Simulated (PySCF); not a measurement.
## Run report: CH$_{5}$NOSi, geometry relaxation

- system: CH$_{5}$NOSi, SMILES C=N[SiH2]O
- method: PBE0-D3(BJ)/def2-SVP geometry optimisation, gas phase (PySCF 2.14.0)

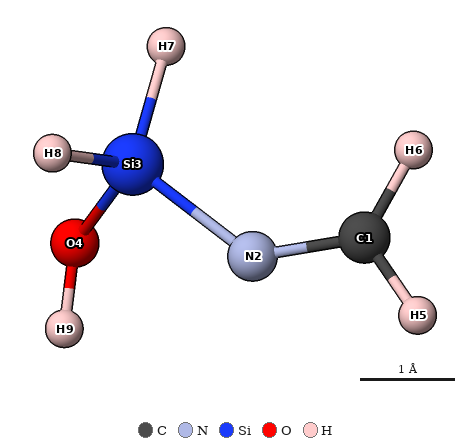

**Figure 1.** The starting structure (ball-and-stick view, seen at an oblique angle; atoms are numbered from 1 in the order of the input).

## Results in brief

| quantity | value |
| --- | --- |
| outcome | converged |
| total energy | −460.072797 hartree |
| dipole moment | 1.08 D |
| point group | C1 |
| hardware | 1 CPU thread, shared host |
| wall time | 25 s |
| peak memory | 0.35 GiB |

## Input
```
{"job": {"xc": "PBE0", "basis": "def2-SVP", "d3": "d3bj", "grid": 1, "shake": 0.01, "kind": "geom"}, "charge": 0, "multiplicity": 1}
C      1.764350     0.291630     0.200000
N      0.666140     0.029860    -0.371410
Si    -0.926060    -0.432790     0.161160
O     -1.925760     0.488630    -0.661810
H      2.617430     0.543850    -0.417050
H      1.886960     0.363700     1.277650
H     -1.284170    -0.169890     1.549090
H     -0.948700    -1.835070    -0.217620
H     -1.792380     0.702920    -1.553740
```

The first line tells a small driver script what to run in PySCF; the rest is the geometry in Å.

Command:
```bash
OMP_NUM_THREADS=1 python <driver script> task.json out
```

## Log
```
step   0  E = -460.06402151  max force = 0.041340
step   1  E = -460.07170867  max force = 0.008734
step   2  E = -460.07202962  max force = 0.009741
step   3  E = -460.07245136  max force = 0.004385
step   4  E = -460.07258658  max force = 0.003091
step   5  E = -460.07268942  max force = 0.001445
step   6  E = -460.07273526  max force = 0.000981
step   7  E = -460.07274740  max force = 0.000715
step   8  E = -460.07276396  max force = 0.000738
step   9  E = -460.07277529  max force = 0.000823
step  10  E = -460.07278670  max force = 0.000667
step  11  E = -460.07279352  max force = 0.000510
step  12  E = -460.07279665  max force = 0.000281
optimisation converged
```

## Trajectory as extended XYZ (Å, eV, eV/Å), 12 of the 13 frames kept, from step=0 to step=12
```
9
Properties=species:S:1:pos:R:3:forces:R:3 step=0 energy=-12518.97968
C     1.7644    0.2916    0.2000   -1.4160   0.0659  -0.6803
N     0.6661    0.0299   -0.3714    0.6300  -0.1065   0.2629
Si   -0.9261   -0.4328    0.1612    1.7368  -0.3931   0.3994
O    -1.9258    0.4886   -0.6618   -2.1258   0.9787   0.6737
H     2.6174    0.5438   -0.4170    0.8284   0.1338  -0.2614
H     1.8870    0.3637    1.2776    0.2442  -0.1003   0.7724
H    -1.2842   -0.1699    1.5491   -0.0624  -0.0889   0.7392
H    -0.9487   -1.8351   -0.2176   -0.1923  -0.8501  -0.0024
H    -1.7924    0.7029   -1.5537    0.3572   0.3606  -1.9035
9
Properties=species:S:1:pos:R:3:forces:R:3 step=1 energy=-12519.18886
C     1.7345    0.5012    0.0041    0.4372   0.0117   0.2256
N     0.7510    0.0596   -0.6342   -0.4491  -0.0725  -0.2587
Si   -0.8556   -0.4317   -0.1551   -0.0043   0.1213  -0.0682
O    -1.9371    0.5205   -0.9891    0.0909  -0.0261  -0.0794
H     2.6514    0.8079   -0.5408   -0.0074   0.0230   0.1047
H     1.7990    0.6001    1.1153   -0.1021   0.0144  -0.1397
H    -1.1658   -0.2478    1.2974   -0.0232   0.0759  -0.0706
H    -0.9577   -1.8822   -0.4915    0.0061   0.0267  -0.0646
H    -1.7679    0.7072   -1.9237    0.0520  -0.1744   0.3510
9
Properties=species:S:1:pos:R:3:forces:R:3 step=2 energy=-12519.19759
C     1.7377    0.4856   -0.0171   -0.1564   0.0881   0.5009
N     0.7496    0.0588   -0.6680    0.1907   0.0430  -0.3516
Si   -0.8464   -0.4253   -0.1589   -0.0109   0.0027   0.0315
O    -1.9417    0.5224   -0.9664   -0.0302   0.0292   0.0334
H     2.6867    0.8126   -0.4872   -0.1117  -0.1171  -0.2196
H     1.7360    0.5952    1.0907    0.0497  -0.0213   0.0238
H    -1.1366   -0.2238    1.2923    0.0204   0.0283   0.0019
H    -0.9617   -1.8723   -0.5031    0.0158   0.0031  -0.0249
H    -1.7718    0.6814   -1.8998    0.0327  -0.0559   0.0047
9
Properties=species:S:1:pos:R:3:forces:R:3 step=3 energy=-12519.20907
C     1.7292    0.4830    0.0019   -0.1218   0.0502  -0.0917
N     0.7504    0.0740   -0.6792    0.1906   0.0382  -0.0483
Si   -0.8395   -0.4159   -0.1644   -0.0463  -0.0938   0.1442
O    -1.9449    0.5235   -0.9587   -0.1184   0.0735   0.0952
H     2.6680    0.7883   -0.4984    0.0398  -0.0186   0.0397
H     1.7293    0.5904    1.1078    0.0084  -0.0426   0.0353
H    -1.1218   -0.2080    1.2858    0.0288  -0.0131   0.0449
H    -0.9503   -1.8598   -0.5214    0.0106  -0.0176   0.0062
H    -1.7685    0.6592   -1.8909    0.0083   0.0239  -0.2255
9
Properties=species:S:1:pos:R:3:forces:R:3 step=4 energy=-12519.21275
C     1.7245    0.4901    0.0029    0.0068  -0.1589  -0.0006
N     0.7515    0.0913   -0.6912    0.0595   0.0867  -0.0702
Si   -0.8375   -0.4043   -0.1668   -0.0212  -0.0588   0.0742
O    -1.9554    0.5227   -0.9639   -0.0407   0.0423   0.0235
H     2.6756    0.7845   -0.4805    0.0064   0.0488   0.0192
H     1.7238    0.5515    1.1130   -0.0101   0.0491   0.0156
H    -1.1024   -0.1930    1.2878    0.0122  -0.0019   0.0040
H    -0.9378   -1.8518   -0.5157   -0.0038  -0.0058   0.0064
H    -1.7905    0.6438   -1.9031   -0.0092  -0.0014  -0.0721
9
Properties=species:S:1:pos:R:3:forces:R:3 step=5 energy=-12519.21555
C     1.7250    0.4771    0.0062    0.0084  -0.0131   0.0529
N     0.7581    0.0997   -0.7076   -0.0334   0.0315  -0.0598
Si   -0.8330   -0.3940   -0.1719    0.0065  -0.0264  -0.0031
O    -1.9616    0.5277   -0.9666    0.0471   0.0032  -0.0458
H     2.6810    0.7897   -0.4560    0.0105  -0.0082   0.0048
H     1.7056    0.5267    1.1175    0.0065   0.0159  -0.0013
H    -1.0737   -0.1771    1.2871   -0.0056   0.0096  -0.0253
H    -0.9345   -1.8441   -0.5122   -0.0166   0.0070   0.0031
H    -1.8150    0.6289   -1.9139   -0.0234  -0.0196   0.0743
9
Properties=species:S:1:pos:R:3:forces:R:3 step=7 energy=-12519.21713
C     1.7236    0.4695    0.0138   -0.0040   0.0107  -0.0036
N     0.7677    0.1106   -0.7262    0.0008  -0.0145   0.0160
Si   -0.8231   -0.3845   -0.1830   -0.0126   0.0200  -0.0137
O    -1.9628    0.5346   -0.9640    0.0368  -0.0050  -0.0020
H     2.6947    0.7717   -0.4234   -0.0003  -0.0026  -0.0005
H     1.6794    0.5160    1.1245   -0.0006  -0.0028  -0.0001
H    -1.0456   -0.1596    1.2763   -0.0028  -0.0015   0.0019
H    -0.9357   -1.8344   -0.5191    0.0016  -0.0002  -0.0039
H    -1.8462    0.6109   -1.9164   -0.0188  -0.0040   0.0060
9
Properties=species:S:1:pos:R:3:forces:R:3 step=8 energy=-12519.21758
C     1.7252    0.4650    0.0207    0.0072   0.0127  -0.0208
N     0.7748    0.1071   -0.7272    0.0082  -0.0111   0.0236
Si   -0.8197   -0.3805   -0.1889   -0.0172   0.0078  -0.0024
O    -1.9569    0.5424   -0.9670    0.0067   0.0114   0.0358
H     2.7010    0.7628   -0.4093   -0.0014  -0.0031   0.0036
H     1.6723    0.5150    1.1309   -0.0068  -0.0046  -0.0004
H    -1.0419   -0.1539    1.2700   -0.0008  -0.0015   0.0061
H    -0.9406   -1.8295   -0.5248    0.0058  -0.0044  -0.0076
H    -1.8624    0.6062   -1.9218   -0.0016  -0.0074  -0.0379
9
Properties=species:S:1:pos:R:3:forces:R:3 step=9 energy=-12519.21789
C     1.7270    0.4608    0.0272    0.0084   0.0076  -0.0200
N     0.7810    0.1021   -0.7259    0.0081  -0.0039   0.0183
Si   -0.8181   -0.3766   -0.1936   -0.0070  -0.0087   0.0059
O    -1.9502    0.5518   -0.9706   -0.0142   0.0260   0.0364
H     2.7069    0.7534   -0.3970   -0.0008  -0.0025   0.0040
H     1.6660    0.5157    1.1368   -0.0060  -0.0025   0.0003
H    -1.0412   -0.1502    1.2653   -0.0005  -0.0010   0.0042
H    -0.9457   -1.8246   -0.5321    0.0045  -0.0036  -0.0068
H    -1.8738    0.6023   -1.9275    0.0076  -0.0114  -0.0423
9
Properties=species:S:1:pos:R:3:forces:R:3 step=10 energy=-12519.21820
C     1.7294    0.4551    0.0358    0.0030   0.0000  -0.0104
N     0.7884    0.0945   -0.7225    0.0036   0.0025   0.0070
Si   -0.8174   -0.3718   -0.1990    0.0113  -0.0224   0.0113
O    -1.9405    0.5664   -0.9759   -0.0288   0.0343   0.0143
H     2.7144    0.7397   -0.3817    0.0006  -0.0008   0.0027
H     1.6582    0.5183    1.1444   -0.0019  -0.0001   0.0012
H    -1.0432   -0.1470    1.2600   -0.0007  -0.0005   0.0002
H    -0.9539   -1.8178   -0.5434    0.0005  -0.0003  -0.0031
H    -1.8834    0.5973   -1.9352    0.0124  -0.0128  -0.0234
9
Properties=species:S:1:pos:R:3:forces:R:3 step=11 energy=-12519.21838
C     1.7310    0.4503    0.0427   -0.0024  -0.0043  -0.0002
N     0.7932    0.0886   -0.7190   -0.0014   0.0045  -0.0011
Si   -0.8179   -0.3681   -0.2026    0.0205  -0.0212   0.0093
O    -1.9325    0.5795   -0.9808   -0.0262   0.0258  -0.0072
H     2.7196    0.7289   -0.3701    0.0014   0.0000   0.0010
H     1.6528    0.5195    1.1505    0.0015   0.0011   0.0013
H    -1.0469   -0.1453    1.2563   -0.0010   0.0000  -0.0024
H    -0.9619   -1.8120   -0.5531   -0.0028   0.0021   0.0007
H    -1.8855    0.5934   -1.9414    0.0103  -0.0080  -0.0015
9
Properties=species:S:1:pos:R:3:forces:R:3 step=12 energy=-12519.21847
C     1.7316    0.4468    0.0471   -0.0027  -0.0039   0.0050
N     0.7952    0.0856   -0.7164   -0.0039   0.0023  -0.0039
Si   -0.8189   -0.3658   -0.2045    0.0144  -0.0085   0.0028
O    -1.9277    0.5883   -0.9847   -0.0117   0.0077  -0.0138
H     2.7220    0.7225   -0.3633    0.0012  -0.0002   0.0000
H     1.6503    0.5184    1.1546    0.0019   0.0007   0.0009
H    -1.0507   -0.1445    1.2541   -0.0009   0.0007  -0.0024
H    -0.9681   -1.8082   -0.5589   -0.0031   0.0019   0.0023
H    -1.8818    0.5917   -1.9458    0.0048  -0.0007   0.0091
```

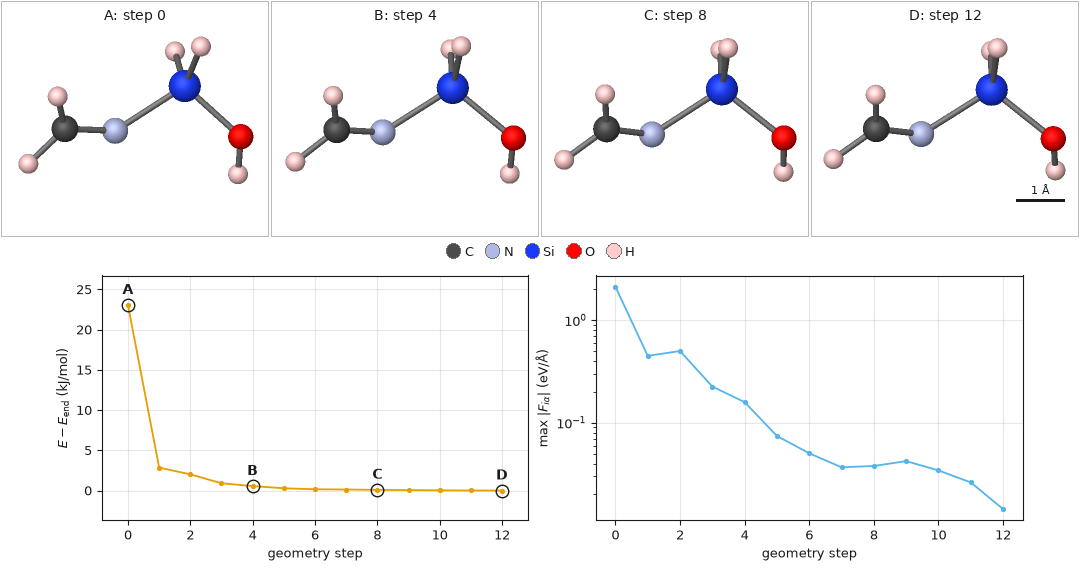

**Figure 2.** Frames of the relaxation (ball-and-stick view, seen at a tilt) above the curves, on which the letters mark them (steps are counted from 0).

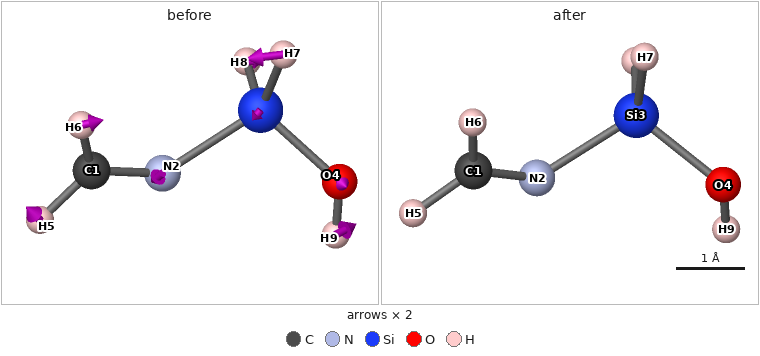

**Figure 3.** Before (left) and after (right) the relaxation, at one scale (ball-and-stick view, seen at a tilt). The pink arrows give the displacements, magnified 2 times. The largest move after the best rigid fit is that of H7, 0.29 Å. Largest moves by element: H 0.29 Å, N 0.16 Å, O 0.11 Å, Si 0.10 Å, C 0.03 Å. Distances before and after: Si3–O4 1.589 → 1.658 Å, Si3–H8 1.453 → 1.493 Å, Si3–H7 1.457 → 1.493 Å, O4–H9 0.927 → 0.962 Å. Among the angles that change: C1–N2–Si3 135.3° → 125.5°, Si3–O4–H9 122.8° → 116.1°, N2–Si3–H7 117.9° → 113.0°. The energy falls by 23.0 kJ/mol in 12 geometry steps. Largest force component: 2.1 eV/Å at the start, 0.014 eV/Å at the end. (Atoms are counted from 1 in the order of the input.)

Hardware used: one thread of Arm Neoverse V2. The machine was shared with other jobs.
